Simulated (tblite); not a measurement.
# C4H5O (SMILES C=[C]C(C)=O): GFN1-xTB

What is the solvation energy at fixed shape (ALPB, cs2) of C4H5O at GFN1-xTB? Input form: a Python script.

The calculation is run with tblite 0.8.0.

2 further runs of the same task are left out: 2 set aside as unsound or not needed.

## (1) The molecule

C4H5O has 10 atoms, charge 0, and is taken as a doublet. SMILES: `C=[C]C(C)=O`. The coordinates come from a GFN2-xTB relaxation. This is one conformer, not always the lowest.

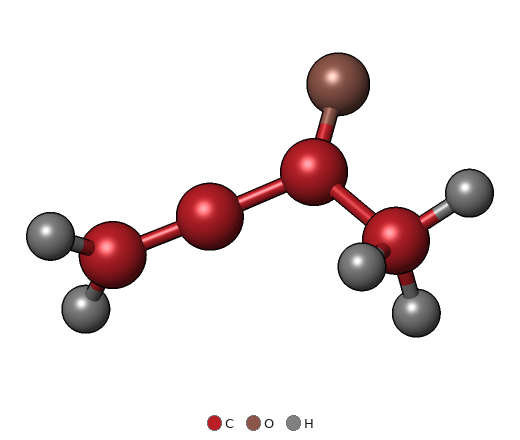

Viewed from a chosen angle; carbon red, oxygen brown, hydrogen grey.

## (2) A calculation of the kind “dissociation” at GFN1-xTB

Input file xtb_job.py:

```python
import json
import numpy as np
from tblite.interface import Calculator

symbols = ["C", "C", "C", "C", "O", "H", "H", "H", "H", "H"]
numbers = np.array([6, 6, 6, 6, 8, 1, 1, 1, 1, 1])
positions = np.array([  # bohr
    [-1.269934, 2.827559, -2.349402],
    [0.073813, 1.340496, -0.989404],
    [1.562331, -0.212216, 0.522377],
    [0.145093, -2.374233, 1.770239],
    [3.845441, 0.126423, 0.817023],
    [-2.183654, 4.503312, -1.602885],
    [-1.588844, 2.510482, -4.348449],
    [1.360093, -3.255393, 3.171282],
    [-0.366286, -3.770760, 0.347861],
    [-1.578035, -1.695670, 2.661358],
])

def run(atoms, charge, uhf):
    calc = Calculator("GFN1-xTB", numbers[atoms], positions[atoms], charge=charge, uhf=uhf)
    calc.set("verbosity", 0)
    return calc.singlepoint()

sp = run(list(range(len(numbers))), 0, 1)
a, b = [0, 1, 2, 3, 4, 6, 7, 8, 9], [5]  # atoms on either side of the bond
channels = [[0, 0, 0, 1], [1, 1, -1, 0]]  # charge and unpaired electrons of a, then of b
print(f"whole molecule: E = {sp.get('energy'):.8f} Eh")
print("fragment a:", " ".join(symbols[i] for i in a), "  fragment b:", " ".join(symbols[i] for i in b))
de = []
for qa, na, qb, nb in channels:
    ea, eb = run(a, qa, na).get("energy"), run(b, qb, nb).get("energy")
    de.append(float(ea + eb - sp.get("energy")))
    print(f"a({qa:+d}, {na}) + b({qb:+d}, {nb}): E(a) = {ea:.6f}, E(b) = {eb:.6f} Eh, snapping energy {de[-1] * 2625.4996:.3f} kJ/mol")
out = {k: np.asarray(sp.get(k)).tolist() for k in ("energy", "gradient", "charges", "dipole", "orbital-energies", "orbital-occupations")}
out.update(symbols=symbols, positions=(positions * 0.529177210903).tolist(), snap=de)
json.dump(out, open("results.json", "w"))
```

Run with:

```
$ python xtb_job.py
```

What it wrote:

```text
whole molecule: E = -15.72802019 Eh
fragment a: C C C C O H H H H   fragment b: H
a(+0, 0) + b(+0, 1): E(a) = -15.183963, E(b) = -0.401429 Eh, snapping energy 374.470 kJ/mol
a(+1, 1) + b(-1, 0): E(a) = -14.600749, E(b) = -0.567809 Eh, snapping energy 1468.867 kJ/mol
```

Wall time 0.38 s (1 thread of Intel Xeon at 2.50GHz (Skylake/Cascade Lake), shared host); peak memory 0.069 GiB.

## (3) A calculation of the kind “dissociation” at GFN1-xTB (ALPB cs2)

Input file job.py:

```python
import json
import numpy as np
from tblite.interface import Calculator

symbols = ["C", "C", "C", "C", "O", "H", "H", "H", "H", "H"]
numbers = np.array([6, 6, 6, 6, 8, 1, 1, 1, 1, 1])
positions = np.array([  # bohr
    [-1.269934, 2.827559, -2.349402],
    [0.073813, 1.340496, -0.989404],
    [1.562331, -0.212216, 0.522377],
    [0.145093, -2.374233, 1.770239],
    [3.845441, 0.126423, 0.817023],
    [-2.183654, 4.503312, -1.602885],
    [-1.588844, 2.510482, -4.348449],
    [1.360093, -3.255393, 3.171282],
    [-0.366286, -3.770760, 0.347861],
    [-1.578035, -1.695670, 2.661358],
])

def run(atoms, charge, uhf):
    xtb = Calculator("GFN1-xTB", numbers[atoms], positions[atoms], charge=charge, uhf=uhf)
    xtb.set("verbosity", 0)
    xtb.add("alpb-solvation", "cs2")
    return xtb.singlepoint()

res = run(list(range(len(numbers))), 0, 1)
a, b = [0, 1, 2, 3, 4, 5, 6, 8, 9], [7]  # atoms on either side of the bond
channels = [[0, 0, 0, 1], [1, 1, -1, 0]]  # charge and unpaired electrons of a, then of b
print(f"whole molecule: E = {res.get('energy'):.8f} Eh")
print("fragment a:", " ".join(symbols[i] for i in a), "  fragment b:", " ".join(symbols[i] for i in b))
de = []
for qa, na, qb, nb in channels:
    ea, eb = run(a, qa, na).get("energy"), run(b, qb, nb).get("energy")
    de.append(float(ea + eb - res.get("energy")))
    print(f"a({qa:+d}, {na}) + b({qb:+d}, {nb}): E(a) = {ea:.6f}, E(b) = {eb:.6f} Eh, snapping energy {de[-1] * 27.211386:.3f} eV")
out = {k: np.asarray(res.get(k)).tolist() for k in ("energy", "gradient", "charges", "dipole", "orbital-energies", "orbital-occupations")}
out.update(symbols=symbols, positions=(positions * 0.529177210903).tolist(), snap=de)
json.dump(out, open("results.json", "w"))
```

Run with:

```
$ python job.py
```

What it wrote:

```text
whole molecule: E = -15.73822885 Eh
fragment a: C C C C O H H H H   fragment b: H
a(+0, 0) + b(+0, 1): E(a) = -15.101310, E(b) = -0.397826 Eh, snapping energy 6.506 eV
a(+1, 1) + b(-1, 0): E(a) = -14.624489, E(b) = -0.683357 Eh, snapping energy 11.711 eV
```

It took 0.44 s on 1 thread of Intel Xeon at 2.50GHz (Skylake/Cascade Lake), shared host; peak memory 0.069 GiB.

## (4) Results

Level: GFN1-xTB.

| quantity | value |
| --- | --- |
| gas phase: total energy | -15.72802 Eh |
| gas phase: dipole moment | 5.07 D |
| gas phase: HOMO energy (as the program lists it) | -10.86 eV |
| gas phase: LUMO energy (as the program lists it) | -7.16 eV |
| gas phase: largest force on an atom | 0.655 eV/Å |
| ALPB, cs2: total energy | -15.73823 Eh |
| ALPB, cs2: dipole moment | 5.54 D |
| ALPB, cs2: HOMO energy (as the program lists it) | -10.93 eV |
| ALPB, cs2: LUMO energy (as the program lists it) | -7.17 eV |
| ALPB, cs2: largest force on an atom | 0.296 eV/Å |
| energy change from gas to solvent at fixed shape | -0.278 eV |

The solvent model (ALPB, cs2) lowers the energy by 0.28 eV (−26.8 kJ/mol) at the same shape. The largest force (ALPB, cs2) is 0.30 eV/Å: the shape isn't a stationary point for this species at this level. The largest force (gas phase) is 0.65 eV/Å: the shape isn't a stationary point for this species at this level. Mulliken charges (gas phase) run from -0.51 on O5 to +0.37 on C3. Mulliken charges (ALPB, cs2) run from -0.54 on O5 to +0.37 on C3.
